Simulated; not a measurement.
**Gd2SeO2: single-point calculation (part 1 of 2)**

The run: single-point calculation of Gd2SeO2 (P-3m1, 5 atoms in the cell). Method and program: DFT, PBE, plane waves, PAW, spin-orbit coupling.

The structure was built on a prototype by a generator; it need not be a known phase. Figures and captions count atoms from 1; the log counts them from 0 in places.

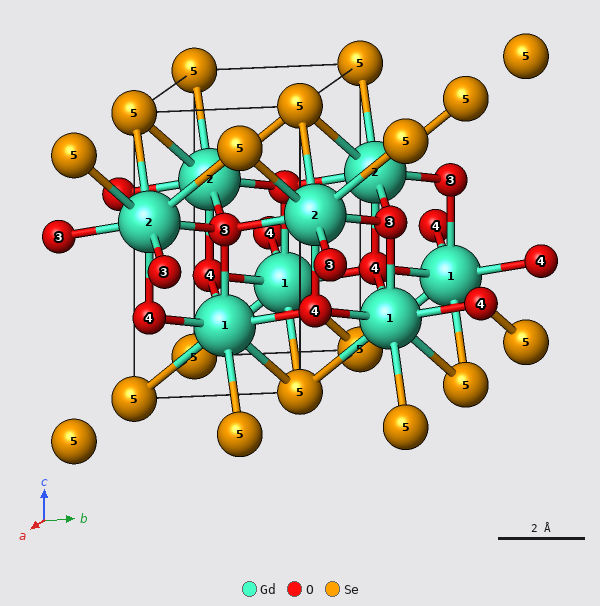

Figure 1. The structure (ball-and-stick view of the cell of the calculation, repeated 2 × 2 × 1, seen slightly off an axis; bonded neighbours outside the cell are drawn too; atoms are numbered from 1 in the order of the input).

## Input file
```yaml
crystal:
  lattice:
    - [3.90448649843, 0.0, 0.0]
    - [-1.952243249215, 3.381384496374, 0.0]
    - [0.0, 0.0, 6.9103541226]
  atoms:
    - { symbol: Gd, position: [0.3333333333333, 0.6666666666667, 0.2899499212], spin: 7.0, spin_axis: [0.0, 0.0, 1.0] }
    - { symbol: Gd, position: [0.6666666666667, 0.3333333333333, 0.7100500788], spin: 7.0, spin_axis: [0.0, 0.0, 1.0] }
    - { symbol: O, position: [0.3333333333333, 0.6666666666667, 0.6254005942] }
    - { symbol: O, position: [0.6666666666667, 0.3333333333333, 0.3745994058] }
    - { symbol: Se, position: [0.0, 0.0, 0.0] }
basis:
  ecutwfc: 420
  ecutrho_ratio: 4
kpoints:
  mp_grid: { grid: [8, 8, 4] }
hamiltonian:
  xc: pbe
scf:
  occupations: { method: gaussian, width: 0.05 }
  algorithm: density_mixing
output:
  forces: true
  stress: true
  write_density: true
  write_potential: true
  elf: true
  volumetric_format: npy
magnetization:
  noncollinear: true
  spin_orbit: true
```

Launch command:
```bash
dft run input.yaml --threads 4 --pin off --max-ram 8192MiB --backend cpu --events-out ev --progress --plain --runs-dir out
```

## Output
```
Warning: output.stress: scf.convergence.dr2_threshold = 1e-7 eV (the SCF's general default) is looser than the 5e-10 eV advised for a printed stress (1e-10 eV for each atom of the cell: 5). What an SCF threshold leaves in a stress goes as its square root, and in the free energy as the threshold itself, and one threshold admits the most on a small cell: of the crystals measured, under no hybrid functional and no lock of the moments, on runs that ended without the residual-converged pass, on stresses that held no estimate of that error, the worst erred by over 100 MPa in a component at 1e-7 eV an atom and by under 5 at 1e-10. Set scf.convergence.dr2_threshold to 5e-10 eV or tighter. The threshold is an SCF's pass mark: one that does not reach it within its budget of iterations ends unconverged, or closes short of it on a stop that the run arms, and scf.convergence.dr2_threshold's page says what that costs each kind of run
band count auto-derived: 88, from the close of a first SCF at 78 (N_el = 64.0; filled up to band 64; 78 by the electrons, moments and atoms)
Engine: dft, aarch64-unknown-linux-gnu
Pseudopotentials: kind: paw_fr
Pseudopotential: Gd, paw_fr, valence charge 18, recommended cutoff 420 eV (normal), Gd.paw#standard-fr
Pseudopotential: O, paw_fr, valence charge 6, recommended cutoff 420 eV (normal), O.paw#standard-fr
Pseudopotential: Se, paw_fr, valence charge 16, recommended cutoff 420 eV (normal), Se.paw#standard-fr
Functional definition: PBE
  parameter kappa = 0.804
  parameter beta = 0.06672455060314922
  exchange = pbe_x(kappa = kappa, mu = beta*pi^2/3)
  correlation = pbe_c(beta = beta)
Crystal: 5 atoms, lattice volume = 91.234 Å³
Basis set: ecut = 420 eV, 1799 PW (Γ), exchange–correlation on 54×54×96 points (8 copies of the dense FFT grid, shifted against one another)
Bands: 78, of which v1, the nominal top of the filled ones, is band 64 counted from 1 (63 counted from 0)
Symmetry: 6 space group operations + 6 with time reversal
Magnetic group: BNS 164.89 (UNI 1319), of the structure as read, at distance tolerance 4.5e-5 Å
k-points: 35 of 256 (time reversal used)
Projection manifold: j_resolved (fully-relativistic pseudo-atomic orbitals)
Non-local potential: Gd, projectors of the file, l = 0: 3, l = 1: 4, l = 2: 4, l = 3: 6
Non-local potential: O, projectors of the file, l = 0: 2, l = 1: 4, l = 2: 2
Non-local potential: Se, projectors of the file, l = 0: 2, l = 1: 4, l = 2: 6, l = 3: 2
PAW form: soft (Blöchl's): semilocal exchange-correlation on the pseudo side does not see the compensation charge
PAW one-centre angular grid: Gd, 590 points (default); XC on 64 Gauss nodes
PAW one-centre angular grid: O, 110 points (default); XC on 64 Gauss nodes
PAW one-centre angular grid: Se, 590 points (default); XC on 96 Gauss nodes
Initial density: superposition of atomic densities (chi_scale 0.1, normalization cell, long waves kept (reshape's long-wave potential 0.20 eV rms))
Starting moments: Σ|m| = 14 μB on 2 of 5 sites
Initial wavefunctions: pseudopotential atomic-orbital guess
Functional: x = pbe(κ = 0.804, μ = 0.2195149727645171), c = pbe(β = 0.06672455060314922)
SCF iter   1: F=—  HF=-25294.315291 eV  |F-HF|=—  |Δ(HF+E_count)|=         —  Δρ=3.41e-1  dr2=2.12e1  dr2_m=2.43e1  ethr=3.10e-3  |M|=1.29e1 ∫|m|=1.29e1 μB  |m|>n=0.0e0 m-floor=0.0e0 τ_xc=7.4e-15 mc-row=0.0e0  β_m=1.00  ⟨swp⟩=6.2  Hψ=12041  notcnv=0
preconditioner: auto → Kerker (q_TF=auto, 2.572 Å⁻¹)  [metal: Δε(μ)=0.005 eV  Ē_g=8.448 eV  σ=0.050 eV  W_gap=0.05  n_scr=22 (ndim 8)  ℏωp=27.5 eV  f_vac=0.000  D(μ)=12.54/eV (n_scr^D=184)]
spin=Noncollinear: Kerker preconditioning applied to the charge; magnetization (m_x, m_y, m_z) channels mix plain (no charge-response kernel on spin).
SCF iter   2: F=—  HF=-25292.996307 eV  |F-HF|=—  |Δ(HF+E_count)|=    1.32e0  Δρ=1.60e-1  dr2=2.59e0  dr2_m=5.32e0  ethr=3.10e-3  |M|=1.38e1 ∫|m|=1.38e1 μB  |m|>n=0.0e0 m-floor=0.0e0 τ_xc=1.8e-3 mc-row=0.0e0  β_m=1.00  ⟨swp⟩=5.5  Hψ=7549  notcnv=0  defer=71
preconditioner: auto → Resta (q_TF=auto, 2.572 Å⁻¹)  ε∞=8.2  [insulator: Δε(μ)=1.618 eV  Ē_g=10.235 eV  σ=0.050 eV  W_gap=1.00  n_scr=22 (ndim 8)  ℏωp=27.5 eV  f_vac=0.000  D(μ)=0.00/eV (n_scr^D=0)  ε∞_Penn≈8.2]
spin=Noncollinear: Resta preconditioning applied to the charge; magnetization (m_x, m_y, m_z) channels mix plain (no charge-response kernel on spin).
SCF iter   3: F=—  HF=-25291.657652 eV  |F-HF|=—  |Δ(HF+E_count)|=    1.34e0  Δρ=3.69e-2  dr2=9.81e-1  dr2_m=4.22e-2  ethr=3.10e-3  |M|=1.38e1 ∫|m|=1.38e1 μB  |m|>n=0.0e0 m-floor=0.0e0 τ_xc=2.0e-3 mc-row=0.0e0  β_m=1.00  ⟨swp⟩=3.3  Hψ=5907  notcnv=0  defer=210
SCF iter   4: F=—  HF=-25295.636874 eV  |F-HF|=—  |Δ(HF+E_count)|=    3.98e0  Δρ=2.04e-2  dr2=4.11e-1  dr2_m=5.78e-3  ethr=1.53e-3  |M|=1.38e1 ∫|m|=1.39e1 μB  |m|>n=0.0e0 m-floor=0.0e0 τ_xc=2.2e-3 mc-row=0.0e0  β_m=0.30  ⟨swp⟩=5.0  Hψ=5874  notcnv=0  defer=260
SCF iter   5: F=—  HF=-25297.430900 eV  |F-HF|=—  |Δ(HF+E_count)|=    1.79e0  Δρ=1.07e-2  dr2=8.66e-2  dr2_m=2.39e-2  ethr=6.42e-4  |M|=1.39e1 ∫|m|=1.39e1 μB  |m|>n=0.0e0 m-floor=0.0e0 τ_xc=2.1e-3 mc-row=0.0e0  β_m=1.00  ⟨swp⟩=5.5  Hψ=6180  notcnv=0  defer=167
SCF iter   6: F=—  HF=-25298.262392 eV  |F-HF|=—  |Δ(HF+E_count)|=   8.31e-1  Δρ=1.09e-2  dr2=1.21e-1  dr2_m=9.52e-4  ethr=1.35e-4  |M|=1.39e1 ∫|m|=1.39e1 μB  |m|>n=0.0e0 m-floor=0.0e0 τ_xc=1.6e-3 mc-row=0.0e0  β_m=1.00  ⟨swp⟩=5.0  Hψ=5826  notcnv=0  defer=172
SCF iter   7: F=—  HF=-25298.681127 eV  |F-HF|=—  |Δ(HF+E_count)|=   4.19e-1  Δρ=3.87e-3  dr2=1.07e-2  dr2_m=2.13e-4  ethr=1.35e-4  |M|=1.39e1 ∫|m|=1.39e1 μB  |m|>n=0.0e0 m-floor=0.0e0 τ_xc=1.4e-3 mc-row=0.0e0  β_m=0.30  ⟨swp⟩=4.5  Hψ=5511  notcnv=0  defer=263
Mixer restart at iter 7: flushing history
spin-set hold released at iteration 7 (site moments contracting): the magnetisation degrees of freedom join the quasi-Newton model from the next iteration; the mixer history was flushed
SCF iter   8: F=—  HF=-25298.916140 eV  |F-HF|=—  |Δ(HF+E_count)|=   2.35e-1  Δρ=1.67e-3  dr2=2.36e-3  dr2_m=8.74e-5  ethr=1.67e-5  |M|=1.39e1 ∫|m|=1.39e1 μB  |m|>n=0.0e0 m-floor=0.0e0 τ_xc=1.2e-3 mc-row=0.0e0  β_m=0.65  ⟨swp⟩=3.1  Hψ=4948  notcnv=0  defer=263
SCF iter   9: F=—  HF=-25299.157509 eV  |F-HF|=—  |Δ(HF+E_count)|=   2.41e-1  Δρ=3.27e-3  dr2=8.15e-3  dr2_m=7.40e-5  ethr=3.69e-6  |M|=1.39e1 ∫|m|=1.39e1 μB  |m|>n=0.0e0 m-floor=0.0e0 τ_xc=9.5e-4 mc-row=0.0e0  β_m=0.53  ⟨swp⟩=3.8  Hψ=6364  notcnv=0  defer=263
SCF iter  10: F=—  HF=-25299.154635 eV  |F-HF|=—  |Δ(HF+E_count)|=   2.87e-3  Δρ=4.61e-4  dr2=3.64e-4  dr2_m=4.54e-5  ethr=3.69e-6  |M|=1.39e1 ∫|m|=1.39e1 μB  |m|>n=0.0e0 m-floor=0.0e0 τ_xc=9.4e-4 mc-row=0.0e0  β_m=0.71  ⟨swp⟩=3.0  Hψ=4974  notcnv=0  defer=263
SCF iter  11: F=—  HF=-25299.154689 eV  |F-HF|=—  |Δ(HF+E_count)|=   5.35e-5  Δρ=2.25e-4  dr2=1.19e-4  dr2_m=6.45e-6  ethr=5.68e-7  |M|=1.39e1 ∫|m|=1.39e1 μB  |m|>n=0.0e0 m-floor=0.0e0 τ_xc=9.4e-4 mc-row=0.0e0  β_m=0.86  ⟨swp⟩=2.5  Hψ=4729  notcnv=0  defer=261
SCF iter  12: F=—  HF=-25299.154737 eV  |F-HF|=—  |Δ(HF+E_count)|=   4.83e-5  Δρ=8.27e-5  dr2=2.02e-5  dr2_m=5.96e-8  ethr=1.85e-7  |M|=1.39e1 ∫|m|=1.39e1 μB  |m|>n=0.0e0 m-floor=0.0e0 τ_xc=9.3e-4 mc-row=0.0e0  β_m=0.93  ⟨swp⟩=2.0  Hψ=3752  notcnv=0  defer=261
SCF iter  13: F=—  HF=-25299.154585 eV  |F-HF|=—  |Δ(HF+E_count)|=   1.52e-4  Δρ=1.19e-4  dr2=1.09e-5  dr2_m=9.78e-8  ethr=3.15e-8  |M|=1.39e1 ∫|m|=1.39e1 μB  |m|>n=0.0e0 m-floor=0.0e0 τ_xc=9.3e-4 mc-row=0.0e0  β_m=0.72  ⟨swp⟩=2.0  Hψ=4525  notcnv=0  defer=261
SCF iter  14: F=—  HF=-25299.154581 eV  |F-HF|=—  |Δ(HF+E_count)|=   3.68e-6  Δρ=2.02e-5  dr2=5.76e-7  dr2_m=1.40e-8  ethr=1.70e-8  |M|=1.39e1 ∫|m|=1.39e1 μB  |m|>n=0.0e0 m-floor=0.0e0 τ_xc=9.3e-4 mc-row=0.0e0  β_m=0.86  ⟨swp⟩=2.0  Hψ=4433  notcnv=0  defer=261
SCF iter  15: F=-25299.154581 eV  HF=-25299.154581 eV  |F-HF|=3.41e-9  |Δ(HF+E_count)|=   2.31e-7  Δρ=8.57e-6  dr2=6.63e-8  dr2_m=3.30e-9  ethr=1.56e-10  |M|=1.39e1 ∫|m|=1.39e1 μB  |m|>n=0.0e0 m-floor=0.0e0 τ_xc=9.3e-4 mc-row=0.0e0  ⟨swp⟩=14.7  Hψ=18630  notcnv=0
SCF 1, on 78 bands, converged in 15 iterations: F = -25299.154581 eV; the run's SCF on all bands comes behind
  greatest PAW one-centre occupation: 0.999 electrons in one spin orbital (limit 2), on the Se atom at site 4 (counted from 0), in its partial waves of l = 2
The result of the SCF on 78 bands, without a stress, told ahead of the SCF on all bands, whose result is the run's:
SCF converged after 15 iterations
Magnetization: |M| = 13.8974 μB,  M = (+0.0000, +0.0000, +13.8974) μB
Absolute magnetization: 13.9076 μB (∫|m|, with the PAW one-centre terms)
  site 0: m = (+0.0000, +0.0000, +6.7448) μB, |m| = 6.7448 μB  (R = 0.96 Å)
  site 1: m = (+0.0000, +0.0000, +6.7448) μB, |m| = 6.7448 μB  (R = 0.96 Å)
  site 2: m = (+0.0000, +0.0000, +0.0039) μB, |m| = 0.0039 μB  (R = 0.96 Å)
  site 3: m = (+0.0000, +0.0000, +0.0039) μB, |m| = 0.0039 μB  (R = 0.96 Å)
  site 4: m = (+0.0000, -0.0000, +0.0081) μB, |m| = 0.0081 μB  (R = 1.24 Å)
Free energy (F): -25299.154581 eV
Harris-Foulkes:  -25299.154581 eV  (|F-HF|=3.41e-9)
Internal energy: -25299.154581 eV  (E = F + TS)
E sigma→0 (E₀):  -25299.154581 eV
Fermi energy:    12.424953 eV
--- Per-component energies (eV) ---
  E_band       = -316.217531
  E_kinetic    = 1278.917093
  E_local      = -6786.624831  (includes V_loc(G=0)·N_el)
  E_nonlocal   = 75.696456
  E_hartree    = 2986.200955
  E_xc         = -722.538216
  E_vxc        = -798.066841  (∫ρ·V_xc dr)
  E_paw        = -15144.722119  (= ΣΔE_a)
  E_vpaw       = -58.544347  (= ΣTr[D̂ρ^β])
  E_aug_tail   = 0.004300  (compensation charges beyond the density's cutoff)
  E_ewald      = -6986.088218
  E_smearing   = -0.000000  (= −TS)
  E_closure    = 0.000000  (closes the sum)
  Σ components = -25299.154581   (vs F -25299.154581, Δ=0.00e0)
--- Forces (eV/Å), atoms counted from 1 ---
  atom   1  Gd     0.00000000    -0.00000000     0.00104304
  atom   2  Gd    -0.00000000     0.00000000    -0.00104304
  atom   3  O      0.00000000    -0.00000000    -0.00026260
  atom   4  O      0.00000000     0.00000000     0.00026260
  atom   5  Se     0.00000000     0.00000000     0.00000000
  max |Σ_I F_I| component: 9.14e-18 eV/Å
--- Band table (eV; the first three rows and the last of 35) ---
  k-point 0: bands = ["-34.9602", "-34.9600", "-34.9397", "-34.9391", "-34.0678", "-34.0678", "-34.0608", "-34.0605", "-34.0413", "-34.0406", "-32.1967", "-32.1619", "-29.1886", "-29.1401", "-12.2032", "-12.0816", "-11.7070", "-11.3551", "-8.3424", "-8.2541", "-7.9782", "-7.8857", "-7.2583", "-6.6789", "-6.2601", "-6.1445", "-5.5720", "-5.5114", "-5.3022", "-4.8520", "-0.1060", "0.0150", "7.5007", "7.5049", "7.5595", "7.6073", "7.7084", "7.7563", "7.8243", "7.8782", "8.0038", "8.0082", "8.0871", "8.1486", "8.2012", "8.2032", "8.2625", "8.2762", "8.3383", "8.3989", "8.4103", "8.5038", "8.6440", "8.7167", "8.7686", "8.7733", "8.7755", "8.9578", "10.6181", "10.8735", "11.3006", "11.4701", "11.5052", "11.7322", "12.9890", "13.3502", "13.4172", "13.4642", "13.5297", "13.5962", "13.6491", "13.6617", "13.7271", "13.7345", "13.7988", "13.8277", "14.0197", "14.0204"]
  k-point 1: bands = ["-34.9602", "-34.9600", "-34.9397", "-34.9391", "-34.0678", "-34.0678", "-34.0608", "-34.0605", "-34.0413", "-34.0406", "-32.1961", "-32.1625", "-29.1877", "-29.1410", "-12.1998", "-12.0848", "-11.6947", "-11.3685", "-8.3419", "-8.2547", "-7.9587", "-7.8772", "-7.2843", "-6.7395", "-6.2594", "-6.1451", "-5.5718", "-5.5106", "-5.2649", "-4.7855", "-0.1521", "-0.0407", "7.4701", "7.4854", "7.5172", "7.7160", "7.7509", "7.7777", "7.7935", "7.8246", "7.8465", "8.0027", "8.1610", "8.2311", "8.2496", "8.2687", "8.2688", "8.3495", "8.3676", "8.3994", "8.4891", "8.5446", "8.6299", "8.6462", "8.7303", "8.7820", "8.8456", "9.1905", "10.2067", "10.4964", "11.2944", "11.5061", "11.5436", "11.7944", "13.0817", "13.3466", "13.3586", "13.4873", "13.5576", "13.5770", "13.6163", "13.7071", "13.7171", "13.7322", "13.8229", "13.8231", "14.0103", "14.0222"]
  k-point 2: bands = ["-34.9602", "-34.9600", "-34.9397", "-34.9391", "-34.0678", "-34.0678", "-34.0608", "-34.0605", "-34.0413", "-34.0406", "-32.1955", "-32.1631", "-29.1868", "-29.1420", "-12.1962", "-12.0882", "-11.6813", "-11.3831", "-8.3413", "-8.2552", "-7.9379", "-7.8680", "-7.3104", "-6.7986", "-6.2587", "-6.1458", "-5.5714", "-5.5099", "-5.2280", "-4.7212", "-0.1981", "-0.0964", "7.4443", "7.4673", "7.4999", "7.7225", "7.7311", "7.7813", "7.7965", "7.7993", "7.9550", "7.9589", "8.2019", "8.2380", "8.2617", "8.2848", "8.2872", "8.2906", "8.3630", "8.4083", "8.4786", "8.6063", "8.6176", "8.7147", "8.7916", "8.8746", "9.2966", "9.4097", "9.7053", "9.8136", "11.3116", "11.5431", "11.5913", "11.8609", "13.1880", "13.2837", "13.3429", "13.5359", "13.5361", "13.5780", "13.6043", "13.6971", "13.7258", "13.7287", "13.8237", "13.8560", "14.0022", "14.0255"]
  k-point 34: bands = ["-34.9602", "-34.9600", "-34.9395", "-34.9390", "-34.0678", "-34.0677", "-34.0610", "-34.0606", "-34.0411", "-34.0403", "-32.1593", "-32.1550", "-29.1364", "-29.1303", "-12.4365", "-12.2677", "-11.6462", "-11.5567", "-9.2069", "-8.5982", "-8.2488", "-8.1420", "-7.5520", "-7.2712", "-6.6852", "-6.5758", "-4.8224", "-4.5398", "-4.3678", "-3.7489", "0.2765", "0.3412", "7.1197", "7.4267", "7.4649", "7.7721", "7.8145", "7.8985", "7.9452", "8.0385", "8.0967", "8.1066", "8.1726", "8.2093", "8.2662", "8.3276", "8.4028", "8.4497", "8.5134", "8.5601", "8.6642", "8.6775", "8.6988", "8.7165", "9.0866", "9.3659", "9.5083", "9.6635", "9.6705", "9.8178", "10.0635", "10.2006", "10.2422", "10.3512", "13.2265", "13.3027", "13.3862", "13.4229", "13.4762", "13.5983", "13.6546", "13.7203", "13.7262", "13.7607", "13.8142", "13.8308", "13.8886", "14.0791"]
Bands: 88, of which v1, the nominal top of the filled ones, is band 64 counted from 1 (63 counted from 0)
Projection manifold: j_resolved (fully-relativistic pseudo-atomic orbitals)
Initial density: handed on by an earlier stage of this run
Starting moments: Σ|m| = 14 μB on 2 of 5 sites; this step starts from the density that it was given
iter 1 solved again at ethr=7.66e-8 eV; its pass at ethr=3.10e-3 eV (dr2=4.90e-5 eV) is discarded
SCF iter   1: F=—  HF=-25299.154581 eV  |F-HF|=—  |Δ(HF+E_count)|=         —  Δρ=8.57e-6  dr2=6.56e-8  dr2_m=3.05e-9  ethr=7.66e-8  |M|=1.39e1 ∫|m|=1.39e1 μB  |m|>n=0.0e0 m-floor=0.0e0 τ_xc=9.3e-4 mc-row=0.0e0  β_m=0.30  ⟨swp⟩=4.1  Hψ=23295  notcnv=0
preconditioner: auto → Resta (q_TF=auto, 2.572 Å⁻¹)  ε∞=6.5  [insulator: Δε(μ)=1.128 eV  Ē_g=11.680 eV  σ=0.050 eV  W_gap=1.00  n_scr=22 (ndim 8)  ℏωp=27.5 eV  f_vac=0.035  D(μ)=0.00/eV (n_scr^D=0)  ε∞_Penn≈6.5]
spin=Noncollinear: Resta preconditioning applied to the charge; magnetization (m_x, m_y, m_z) channels mix plain (no charge-response kernel on spin).
SCF iter   2: F=-25299.154581 eV  HF=-25299.154581 eV  |F-HF|=3.22e-9  |Δ(HF+E_count)|=   8.44e-9  Δρ=5.98e-6  dr2=3.96e-8  dr2_m=2.02e-9  ethr=1.03e-10  |M|=1.39e1 ∫|m|=1.39e1 μB  |m|>n=0.0e0 m-floor=0.0e0 τ_xc=9.3e-4 mc-row=0.0e0  ⟨swp⟩=14.1  Hψ=27605  notcnv=0
SCF 2 converged in 2 iterations: F = -25299.154581 eV  dr2 = 3.96e-8
```

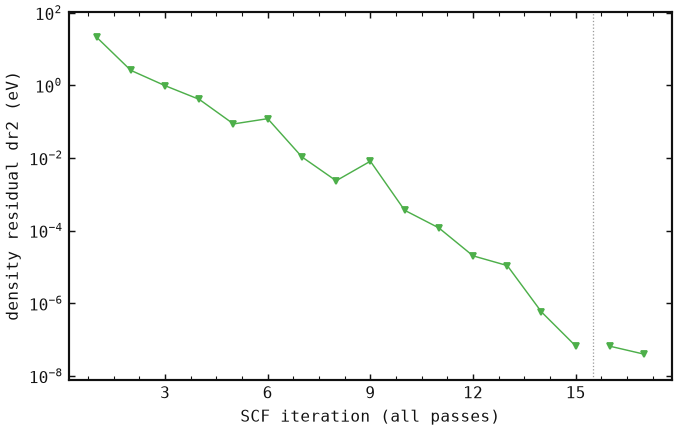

Figure 2. Convergence of the self-consistent field: density residual dr2 against the SCF iteration. The dotted line parts a first SCF on fewer bands from the closing SCF on all bands, which starts from the first one's density. The passes take 15 and 2 iterations.

The run behind this (5 atoms in its input) took 77 s (wall time) on 4 threads of Arm Neoverse V1, with a peak memory of 1.3 GiB. The host was shared, so the time is rough. The program was a development build.
